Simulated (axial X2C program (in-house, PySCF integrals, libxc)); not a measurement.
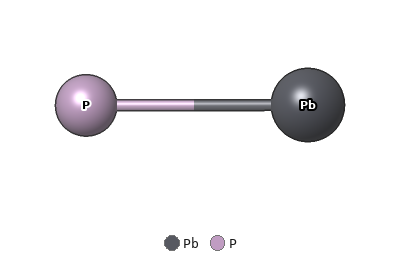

*The molecule at the reference distance of 2.335 Å.*

## PbP⁻: relativistic diatomic calculation

- system: PbP⁻, single determinant with Ω = 0.
- method: PBE0, two-component X2C with atomic mean-field Coulomb and Gaunt terms, Pb dyall-acv3z, P dyall-av3z (cores contracted) (axial X2C program (in-house, PySCF integrals, libxc))

### Summary

- outcome: converged
- bond length rₑ: 2.329 Å
- ωₑ: 409.8 cm⁻¹
- energy at the minimum: −21234.13325 hartree
- depth below the fragments: 3.13 eV
- hardware: 1 thread of Intel Xeon (Sapphire Rapids), 16 GiB of memory available, shared host
- wall time: 12 s
- peak memory: 0.73 GiB

### Remarks

Limits: 5 of the 10 points asked for were kept.

### The input
```
{"zs": [82, 15], "q": -1, "bas": ["dyall-acv3z", "dyall-av3z"], "levels": ["PBE0", "HF", "TPSS"], "cc": true, "r0": 2.37, "thr": -1.0, "nmax": 90, "npts": 10, "nst": 2, "ntry": 6}
```

The line is the task of a batch: nuclear charges, charge, bases, the levels to run, a first guess of the distance and further settings. This report covers PBE0 with spin-orbit coupling. The log is that of the reference distance 2.335 Å.

Launched within a batch (the task file carries these settings):
```bash
python <driver script> task.json out
```

### The program's output
```
two-component X2C + atomic mean field  PBE0
basis functions 240  fitting functions 1260  grid points 5084
iter        total energy     max residual
   1     -21231.055778901     3.90e+01
   2     -21232.481354358     3.54e+01
   3     -21233.579660444     9.65e+00
   4     -21234.029621081     4.75e+00
   5     -21234.081778712     4.14e+00
   6     -21234.113826903     1.06e+00
   7     -21234.127324428     1.29e+00
   8     -21234.130283658     9.54e-01
   9     -21234.132985175     4.75e-02
  10     -21234.133083949     1.45e-01
  11     -21234.133223563     8.44e-03
  12     -21234.133231700     9.85e-03
  13     -21234.133234881     9.37e-03
  14     -21234.133236892     1.83e-03
  15     -21234.133237370     1.80e-03
  16     -21234.133237495     3.81e-04
  17     -21234.133237529     2.91e-04
  18     -21234.133237535     1.02e-04
  19     -21234.133237536     5.19e-05
  20     -21234.133237536     1.24e-05
converged
one-electron -29606.63517435  Coulomb 8532.34336222  exact exchange -102.96252602  xc functional -315.39064252  nuclear repulsion 278.75287770  atomic mean-field constant -20.24113457
```

### The points of the curve

```tsv
R (Å)	E (hartree)	dipole (D; origin at the first atom, positive when the second is positive)	highest filled (eV)	lowest empty (eV)
2.195	−21234.126648	−6.55	−0.71	2.59
2.265	−21234.131881	−6.96	−0.72	2.56
2.335	−21234.133238	−7.35	−0.68	2.50
2.417	−21234.131139	−7.79	−0.61	2.42
2.498	−21234.126176	−8.20	−0.56	2.32
```

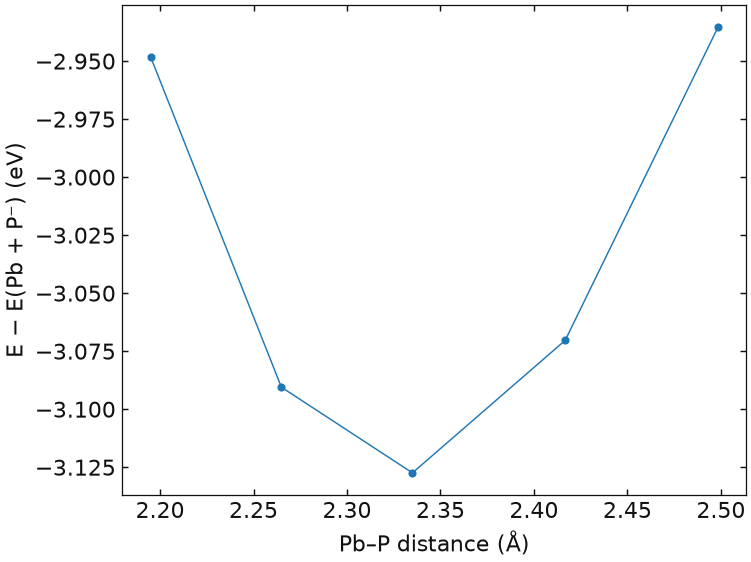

*Energy at 5 bond lengths, for one set of occupations held fixed; the line joins the points.*

A polynomial of degree 3 through 5 points gives rₑ = 2.329 Å, ωₑ = 409.8 cm⁻¹ and Bₑ = 0.1153 cm⁻¹. The minimum lies 3.13 eV below Pb + P⁻, each computed as one determinant at the same level.

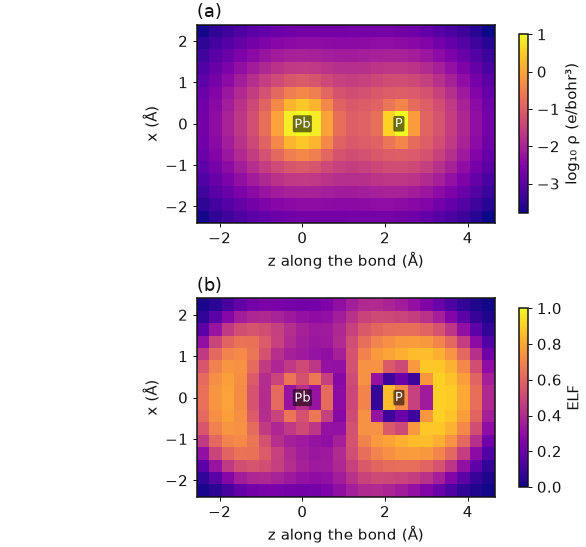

*(a) electron density on a logarithmic scale; (b) electron localisation function, in a plane that holds the axis, at 2.33 Å, on points 0.3 Å apart (one half computed, the other mirrored); the structure near the nuclei is finer than these points.*

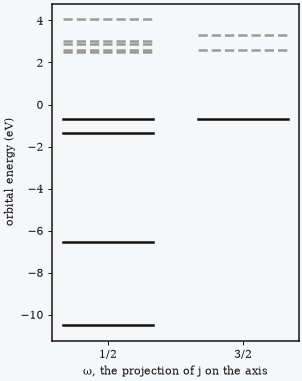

*Orbital energies near the frontier at 2.33 Å, filled (solid) and empty (dashed); the Kramers partners at −ω are degenerate and not drawn.*

The highest filled spinor (3/2; 65 % P p, 26 % Pb p) lies at −0.68 eV, the lowest empty one (1/2; 63 % Pb p, 14 % P p) at 2.50 eV.
